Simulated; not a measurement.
**Ge3H (hydrogen-terminated (001) film, symmetric dihydride, 12 layers): the gap up the ladder of methods**

Which level of theory is worth its cost for the gap of Ge3H (hydrogen-terminated (001) film, symmetric dihydride, 12 layers)?

Main program and level: unnamed code; density functionals, hybrids and G0W0, plane waves, PAW.

## Step 1: The structure

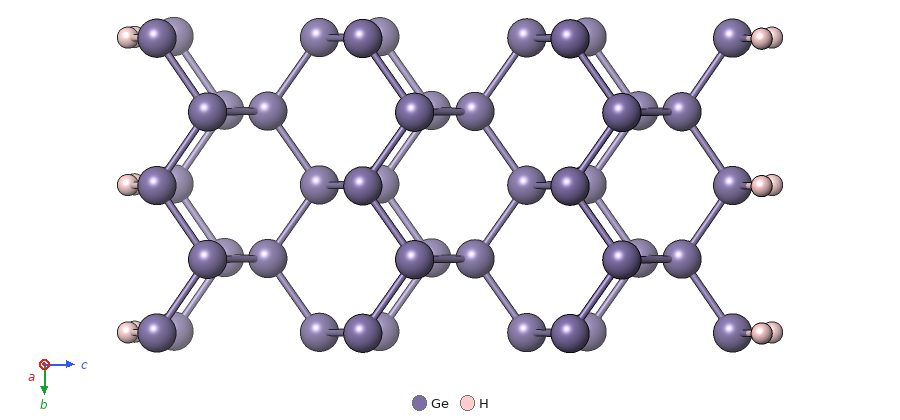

The starting structure, seen from the side, with the c axis across the page (germanium purple, hydrogen pink). 1×2×1 cells are drawn. Some periodic images of atoms are drawn too.

The cell holds 16 atoms: 12 Ge and 4 H. Cell: a = 4.001 Å, b = 4.001 Å, c = 57.900 Å, α = 90.0°, β = 90.0°, γ = 90.0°. It derives from Ge. Vacuum lies along c.

The structure was relaxed with PBEsol (ions only). The runs that relaxed it are not among those shown. The Coulomb interaction is cut off across the vacuum.

## Step 2: PBEsol on the 6×6×1 mesh

Levels along a band path, at the cheap level, show where the edges lie and whether the meshes to come will hold them.

This step: DFT, PBEsol, plane waves, PAW; PAW set soft_1.

Contents of input.yaml:

```yaml
crystal:
  lattice:
    - [4.000810168, 0.0, 0.0]
    - [0.0, 4.000810168, 0.0]
    - [0.0, 0.0, 57.9]
  atoms:
    - { symbol: Ge, position: [0.0, 0.0, 0.366173649] }
    - { symbol: Ge, position: [1.0, 0.5, 0.3900647098] }
    - { symbol: Ge, position: [0.5, 0.5, 0.4144551672] }
    - { symbol: Ge, position: [0.5, 1.0, 0.4388543151] }
    - { symbol: Ge, position: [0.0, 0.0, 0.4633043648] }
    - { symbol: Ge, position: [1.0, 0.5, 0.4877660113] }
    - { symbol: Ge, position: [0.5, 0.5, 0.5122339887] }
    - { symbol: Ge, position: [0.5, 1.0, 0.5366956352] }
    - { symbol: Ge, position: [0.0, 0.0, 0.5611456849] }
    - { symbol: Ge, position: [1.0, 0.5, 0.5855448328] }
    - { symbol: Ge, position: [0.5, 0.5, 0.6099352902] }
    - { symbol: Ge, position: [0.5, 1.0, 0.633826351] }
    - { symbol: H, position: [0.3048298095, 1.0, 0.3500164872] }
    - { symbol: H, position: [0.6951701905, 1.0, 0.3500164872] }
    - { symbol: H, position: [0.1951701905, 1.0, 0.6499835128] }
    - { symbol: H, position: [0.8048298095, 0.0, 0.6499835128] }
  periodic: [true, true, false]
kpoints:
  mp_grid: { grid: [6, 6, 1] }
  band_path:
    path: [[0, 0, 0], [0.5, 0, 0], [0.5, 0.5, 0], [0, 0.5, 0], [0, 0, 0]]
    npoints: 10
hamiltonian:
  xc: pbesol
  pseudopotentials: { kind: paw, paw: { folder: soft_1 }, xc_functional: pbe }
scf:
  occupations: { method: fermi_dirac, width: 0.02 }
  n_extra_bands: 9
output:
  eigenvalues: true
  write_density: true
  write_potential: true
  elf: true
  volumetric_format: npy
```

On the command line:

```
dft run input.yaml --threads 3 --pin off --max-ram 92160MiB --backend cuda --events-out ev --progress --plain --runs-dir out --devices 1 --max-vram 13GiB
```

Numbers of over 12 decimals in the logs are rounded to 6 here.

Output:

```text
scf.n_extra_bands = 9 over 86 filled bands (N_el = 172.0): the run solves 95 bands
GPUs: using 1 of 1 available (devices: 1).
Engine: dft, x86_64-unknown-linux-gnu
Pseudopotentials: kind: paw
Pseudopotential: Ge, paw, valence charge 14, recommended cutoff 420 eV (normal), soft_1/Ge.paw
Pseudopotential: H, paw, valence charge 1, recommended cutoff 420 eV (normal), soft_1/H.paw
Functional definition: PBEsol
  exchange = pbesol_x
  correlation = pbesol_c
device memory: the entry about to start is reckoned to put 8.1 GiB on a device that reports 63.8 GiB free (of which the cap on the GPU budget leaves the run 13.0 GiB)
GPU FFT provider: cuFFT
GPU libraries: cuBLAS 13.8.2, cuFFT 12.4.0, cuSOLVER 12.3.4
Crystal: 16 atoms, lattice volume = 926.775 Å³
Basis set: ecut = 420 eV, 18137 PW (Γ)
Bands: 95, of which v1, the nominal top of the filled ones, is band 86 counted from 1 (85 counted from 0)
Symmetry: 8 space group operations
Space group: Pmma (ITA 51), of the structure as read, at distance tolerance 9.7e-5 Å
k-points: 16 of 36
Non-local potential: Ge, projectors of the file, l = 0: 2, l = 1: 2, l = 2: 3, l = 3: 1
Non-local potential: H, projectors of the file, l = 0: 2, l = 1: 1
PAW form: soft (Blöchl's): semilocal exchange-correlation on the pseudo side does not see the compensation charge
PAW frozen core: Ge, regenerated for the run's functional, and the local potential with it (the file was generated under x = pbe(κ = 0.804, μ = 0.219515), c = pbe(β = 0.066725))
PAW one-centre angular grid: Ge, 590 points (default); XC on 64 Gauss nodes
PAW one-centre angular grid: H, 110 points (default); XC on 64 Gauss nodes
Initial density: superposition of atomic densities (neutral atoms: chi_scale 0, normalization atom)
Initial wavefunctions: pseudopotential atomic-orbital guess
GPU buffer pool allocated for 291600 grid points (all kernels)
GPU transforms: local potential and band sums: pruned to the plane-wave sphere, on 27×27×400
Functional: x = pbesol(κ = 0.804, μ = 0.123457), c = pbesol(β = 0.046)
iter 1 solved again at ethr=3.06e-3 eV; its pass at ethr=3.10e-3 eV (dr2=5.27e0 eV) is discarded
SCF iter   1: F=—  HF=-51104.547296 eV  |F-HF|=—  |Δ(HF+E_count)|=         —  Δρ=2.59e-2  dr2=5.23e0  ethr=3.06e-3  ⟨swp⟩=1.0  Hψ=8657  notcnv=0
preconditioner: auto → Resta (q_TF=auto, 2.061 Å⁻¹)  ε∞=1.6  [insulator: Δε(μ)=0.620 eV  Ē_g=20.998 eV  σ=0.020 eV  W_gap=1.00  n_scr=136 (ndim 8)  ℏωp=16.0 eV  f_vac=0.659  D(μ)=0.00/eV (n_scr^D=0)  ε∞_Penn≈1.6  vacuum switching on, ρ_ref=3.2e-2 e/Å³]
SCF iter   2: F=—  HF=-51103.552250 eV  |F-HF|=—  |Δ(HF+E_count)|=   9.95e-1  Δρ=1.20e-2  dr2=1.57e0  ethr=3.04e-3  ⟨swp⟩=3.2  Hψ=2188  notcnv=0  defer=2
SCF iter   3: F=—  HF=-51104.997494 eV  |F-HF|=—  |Δ(HF+E_count)|=    1.45e0  Δρ=8.73e-3  dr2=2.79e1  ethr=9.15e-4  ⟨swp⟩=4.6  Hψ=2668  notcnv=0  defer=33  recentre
SCF iter   4: F=—  HF=-51103.298131 eV  |F-HF|=—  |Δ(HF+E_count)|=    1.70e0  Δρ=2.22e-3  dr2=4.06e-1  ethr=9.15e-4  ⟨swp⟩=4.2  Hψ=2336  notcnv=0  defer=42
SCF iter   5: F=—  HF=-51103.261489 eV  |F-HF|=—  |Δ(HF+E_count)|=   3.66e-2  Δρ=1.37e-3  dr2=3.53e-2  ethr=2.36e-4  ⟨swp⟩=3.4  Hψ=2369  notcnv=0  defer=39
SCF iter   6: F=—  HF=-51103.260773 eV  |F-HF|=—  |Δ(HF+E_count)|=   7.16e-4  Δρ=5.11e-4  dr2=2.67e-3  ethr=2.06e-5  ⟨swp⟩=3.0  Hψ=2092  notcnv=0  defer=39
SCF iter   7: F=—  HF=-51103.261100 eV  |F-HF|=—  |Δ(HF+E_count)|=   3.26e-4  Δρ=1.25e-4  dr2=1.09e-3  ethr=1.55e-6  ⟨swp⟩=2.8  Hψ=1996  notcnv=0  defer=39
SCF iter   8: F=—  HF=-51103.260947 eV  |F-HF|=—  |Δ(HF+E_count)|=   1.52e-4  Δρ=4.05e-5  dr2=8.25e-5  ethr=6.36e-7  ⟨swp⟩=2.1  Hψ=1750  notcnv=0  defer=39
SCF iter   9: F=—  HF=-51103.261207 eV  |F-HF|=—  |Δ(HF+E_count)|=   2.60e-4  Δρ=1.28e-5  dr2=3.65e-6  ethr=4.80e-8  ⟨swp⟩=2.3  Hψ=1946  notcnv=0  defer=39
SCF iter  10: F=—  HF=-51103.261207 eV  |F-HF|=—  |Δ(HF+E_count)|=   2.64e-7  Δρ=3.98e-6  dr2=1.41e-6  ethr=2.12e-9  ⟨swp⟩=3.6  Hψ=3214  notcnv=0  defer=39
SCF iter  11: F=-51103.261207 eV  HF=-51103.261207 eV  |F-HF|=5.13e-8  |Δ(HF+E_count)|=   9.68e-8  Δρ=1.27e-6  dr2=6.69e-8  ethr=5.81e-11  ⟨swp⟩=11.9  Hψ=5662  notcnv=0
SCF 1 converged in 11 iterations: F = -51103.261207 eV  dr2 = 6.69e-8
[...]
device memory: the entry about to start is reckoned to put 6.2 GiB on a device that reports 53.6 GiB free (of which the cap on the GPU budget leaves the run 12.9 GiB)
NSCF: frozen V_eff on 41 k-points
WARN: The output density's exchange-correlation potential varies sharply where the density is thin. Do not read a vacuum level from v_tot or v_xc, or from such a field of the output density. On a cell that repeats whose density bears no net charge and no dipole along the vacuum's axis use v_es (v_loc + v_h of the components); under efield.dipole_correction with no amplitude use v_es + v_field, which holds any externa [...]
SCF converged after 11 iterations
Free energy (F): -51103.261207 eV
Harris-Foulkes:  -51103.261207 eV  (|F-HF|=5.13e-8)
Internal energy: -51103.261207 eV  (E = F + TS)
E sigma→0 (E₀):  -51103.261207 eV
Fermi energy:    -4.053675 eV
--- Per-component energies (eV) ---
  E_band       = -3961.975359
  E_kinetic    = 1167.938400
  E_local      = -1480809.174660  (includes V_loc(G=0)·N_el)
  E_nonlocal   = 2639.415541
  E_hartree    = 738688.563165
  E_xc         = -886.929819
  E_vxc        = -826.011714  (∫ρ·V_xc dr)
  E_paw        = -23675.491068  (= ΣΔE_a)
  E_vpaw       = -3511.074822  (= ΣTr[D̂ρ^β])
  E_aug_tail   = -0.003472  (compensation charges beyond the density's cutoff)
  E_ewald      = 711761.405452
  E_core_change = 11.015253  (= ΣΔE_core)
  E_smearing   = -0.000000  (= −TS)
  E_closure    = -0.000000  (closes the sum)
  Σ components = -51103.261207   (vs F -51103.261207, Δ=0.00e0)
--- Band table (eV; the first three rows and the last of 16) ---
  k-point 0: bands = [... 82 lower, -5.0353, -5.0304, -4.3969, -4.3893, -3.7268, -3.5270, -3.5169, -3.2358, ... 5 higher]
  k-point 1: bands = [... 82 lower, -5.3131, -5.0458, -4.9337, -4.5030, -3.1672, -3.0435, -2.9602, -2.7677, ... 5 higher]
  k-point 2: bands = [... 82 lower, -5.6948, -5.5713, -5.1888, -4.9129, -3.4509, -3.4241, -2.7413, -2.7330, ... 5 higher]
  k-point 15: bands = [... 82 lower, -7.2901, -7.2901, -7.2879, -7.2879, -3.1493, -3.1493, -3.0764, -3.0764, ... 5 higher]
  ° read free of the cell's end (the report's vacuum.weakly_bound_levels)
```

Elapsed: 19 s, on 1 × NVIDIA H100 80GB HBM3 (shared by 6 runs) with 3 threads of AMD EPYC 7R13 (Zen 3), shared host; peak memory 1.5 GiB.

This step gave:

| Property | Result |
| --- | --- |
| filled bands | 86 |
| gap | 0.6625 eV |
| valence top at | Γ |
| conduction bottom at | Γ |
| least direct gap | 0.6625 eV |
| cell height | 57.9 Å |
| thickness between outer atoms | 17.37 Å |
| ionisation potential (top face) | 4.389 eV |
| electron affinity (top face) | 3.727 eV |

The gap is direct, at Γ.

## Step 3: PBEsol+SOC on the 6×6×1 mesh

Spin-orbit coupling can split or shift the edges; a non-collinear run measures by how much.

This step: DFT, PBEsol with spin-orbit coupling, plane waves, PAW; PAW set soft_1.

Changes to input.yaml since step 2:

```diff
@@ -26,15 +26,14 @@
   band_path:
-    path: [[0, 0, 0], [0.5, 0, 0], [0.5, 0.5, 0], [0, 0.5, 0], [0, 0, 0]]
-    npoints: 10
+    path: [[0.0, 0.0, 0.0], [0.5, 0.0, 0.0], [0.5, 0.5, 0.0], [0.0, 0.5, 0.0]]
+    npoints: 1
 hamiltonian:
   xc: pbesol
-  pseudopotentials: { kind: paw, paw: { folder: soft_1 }, xc_functional: pbe }
+  pseudopotentials: { kind: paw_fr, paw: { folder: soft_1 }, xc_functional: pbe }
 scf:
   occupations: { method: fermi_dirac, width: 0.02 }
-  n_extra_bands: 9
+  n_extra_bands: 18
+magnetization:
+  noncollinear: true
+  spin_orbit: true
 output:
   eigenvalues: true
-  write_density: true
-  write_potential: true
-  elf: true
-  volumetric_format: npy
```

Output:

```text
[...]
GPUs: using 1 of 1 available (devices: 1).
[...]
non-collinear run that drives no moment, with spin-orbit: no starting moment large enough to seed its density (crystal.atoms[].spin), no starting occupations that ask for one, no magnetisation constraint and no magnetic field, so the semilocal B_xc is pinned to zero
[...]
GPU FFT provider: cuFFT
GPU libraries: cuBLAS 13.8.2, cuFFT 12.4.0, cuSOLVER 12.3.4
Crystal: 16 atoms, lattice volume = 926.775 Å³
Basis set: ecut = 420 eV, 18137 PW (Γ)
Bands: 190, of which v1, the nominal top of the filled ones, is band 172 counted from 1 (171 counted from 0)
Symmetry: 8 space group operations + 8 with time reversal
[...]
k-points: 16 of 36
Projection manifold: j_resolved (fully-relativistic pseudo-atomic orbitals)
[...]
GPU buffer pool allocated for 291600 grid points (all kernels)
[...]
site 13: m = (+0.0000, +0.0000, +0.0000) μB, |m| = 0.0000 μB  (R = 0.63 Å)
  site 14: m = (+0.0000, +0.0000, +0.0000) μB, |m| = 0.0000 μB  (R = 0.63 Å)
  site 15: m = (+0.0000, +0.0000, +0.0000) μB, |m| = 0.0000 μB  (R = 0.63 Å)
Free energy (F): -51104.391405 eV
[...]
Internal energy: -51104.391405 eV  (E = F + TS)
E sigma→0 (E₀):  -51104.391405 eV
Entropy (-TS):   -0.000000 eV (-0.000 meV/atom)
Fermi energy:    -4.016186 eV
[...]
--- Band table (eV; the first three rows and the last of 16) ---
  k-point 0: bands = [... 168 lower, -4.4659, -4.4659, -4.3071, -4.3071, -3.7232, -3.7232, -3.5247, -3.5247, ... 14 higher]
  k-point 1: bands = [... 168 lower, -4.9284, -4.9284, -4.4898, -4.4898, -3.1656, -3.1656, -3.0431, -3.0431, ... 14 higher]
  k-point 2: bands = [... 168 lower, -5.1782, -5.1782, -4.9104, -4.9104, -3.4498, -3.4498, -3.4223, -3.4223, ... 14 higher]
  k-point 15: bands = [... 168 lower, -7.2792, -7.2792, -7.2792, -7.2792, -3.1477, -3.1477, -3.1477, -3.1477, ... 14 higher]
  ° read free of the cell's end (the report's vacuum.weakly_bound_levels)
[key lines of the parts left out:]
SCF converged after 11 iterations
Magnetization: |M| = 0.0000 μB,  M = (+0.0000, +0.0000, +0.0000) μB
```

Run time: 18 s. Hardware: 1 × NVIDIA H100 80GB HBM3 (shared by 6 runs) with 3 threads; peak memory 1.5 GiB; 31 s of CPU time.

This step gave:

```
gap                             : 0.5839 eV
valence top at                  : Γ
conduction bottom at            : Γ
least direct gap                : 0.5839 eV
cell height                     : 57.9 Å
thickness between outer atoms   : 17.37 Å
ionisation potential (top face) : 4.307 eV
electron affinity (top face)    : 3.723 eV
```

The gap stands −0.08 eV against PBEsol.

## Step 4: HSE06 on the 6×6×1 mesh

HSE06 mixes in a quarter of exact exchange at short range. Exchange couples all pairs of k points, which makes a full band path dear, so levels are read on the mesh and at chosen points.

This step: DFT, HSE06, plane waves, PAW; PAW set soft_1.

Changes to input.yaml since step 3:

```diff
@@ -29,10 +29,7 @@
 hamiltonian:
-  xc: pbesol
-  pseudopotentials: { kind: paw_fr, paw: { folder: soft_1 }, xc_functional: pbe }
+  xc: hse06
+  pseudopotentials: { kind: paw, paw: { folder: soft_1 } }
 scf:
-  occupations: { method: fermi_dirac, width: 0.02 }
-  n_extra_bands: 18
-magnetization:
-  noncollinear: true
-  spin_orbit: true
+  occupations: { method: fixed }
+  n_extra_bands: 9
 output:
```

Output:

```text
[...]
GPUs: using 1 of 1 available (devices: 1).
[...]
davidson cushion auto → on  (no smearing: the cushion is to keep the highest requested band from converging to the state above it; pin scf.eigensolver.cushion to override)
[...]
GPU FFT provider: cuFFT
GPU libraries: cuBLAS 13.8.2, cuFFT 12.4.0, cuSOLVER 12.3.4
Crystal: 16 atoms, lattice volume = 926.775 Å³
Basis set: ecut = 420 eV, 18137 PW (Γ)
[...]
k-point 0: bands = [... 82 lower, -5.4068, -5.3457, -4.7427, -4.7263, -3.2942, -3.2455, -3.1832, -2.9516, ... 5 higher]
  k-point 1: bands = [... 82 lower, -5.6646, -5.4686, -5.2709, -4.8624, -2.8661, -2.6686, -2.5261, -2.4104, ... 5 higher]
  k-point 2: bands = [... 82 lower, -6.0953, -6.0371, -5.6102, -5.2974, -3.0589, -3.0421, -2.3681, -2.3513, ... 5 higher]
  k-point 15: bands = [... 82 lower, -7.9172, -7.9172, -7.8784, -7.8784, -2.8595, -2.8595, -2.7719, -2.7719, ... 5 higher]
  the weakly bound empty levels are not read free of the cell's end (exact_exchange)
[key lines of the parts left out:]
Free energy (F): -51612.738384 eV
Fermi energy:    -4.726310 eV
```

It took 3.9 min on 1 × NVIDIA H100 80GB HBM3 (shared by 6 runs) with 3 threads; peak memory 4 GiB.

Numbers from this step:

```
gap                             : 1.426 eV
valence top at                  : Γ
conduction bottom at            : Y
least direct gap                : 1.432 eV
ionisation potential (top face) : 4.726 eV
electron affinity (top face)    : 3.300 eV
```

The gap stands +0.76 eV against PBEsol, and the conduction bottom moves to (0.000, 0.500, 0.000).

[end of part 1 of 2]

[Paths, hosts, dates, memory and timing lines, banners, echoed tables and standing remarks are left out of the program output.]

[Logs are printed without paths, hosts, clocks, repeated set-up lines and the standing remarks that a program may print on its own settings, such as how far it seeks lower states.]

[Runs of the session that timed out or met a known fault of the program may be left out.]

[Cells called generated may have been cut or substituted from an entry of the Crystallography Open Database or the Materials Project.]

[Hosts, paths, dates, database ids (printed as entryN), source tags and the programs' standing remarks are cut or masked in the printed files.]
